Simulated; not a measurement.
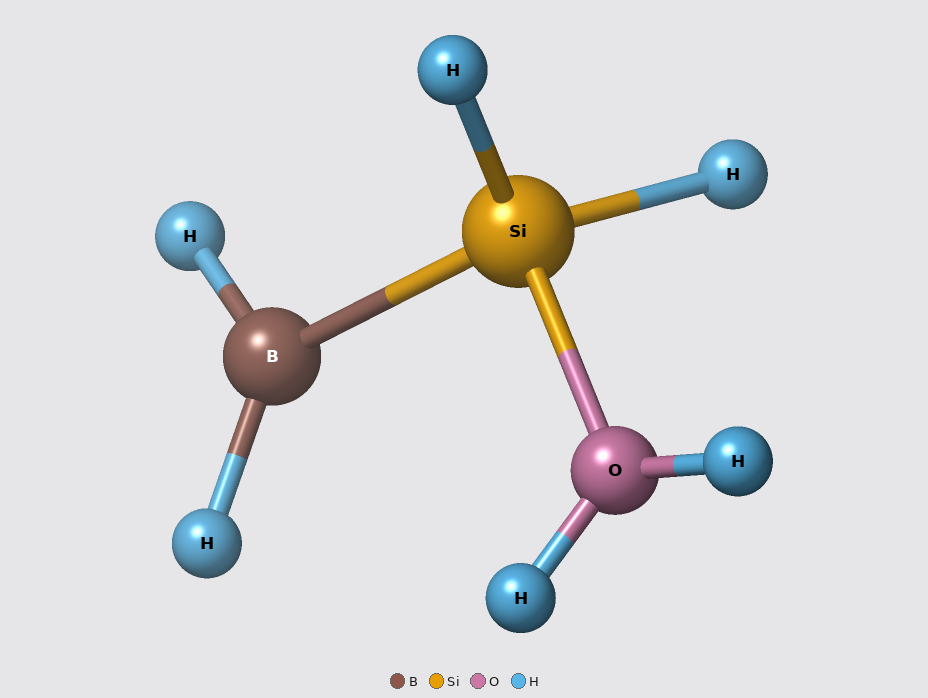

The species has charge +1 and is a spin singlet. Computed geometry: PBE0-D4/def2-TZVP optimisation. No frequency run is at hand to confirm it as a minimum. Method: RKS PBE0-D4/def2-TZVPP.

Predict the main results.

The species is BH6OSi(+).
- HOMO energy (Kohn–Sham orbital): −13.92 eV
- LUMO energy (Kohn–Sham orbital): −7.39 eV
- HOMO–LUMO gap: 6.53 eV
- dispersion correction: −8.5 kJ/mol

Run time: the PBE0-D4/def2-TZVPP run behind this (9 atoms in its input) took 2.3 s of wall time on 2 threads of Arm Neoverse V2. The host was shared, and the program was a development build.
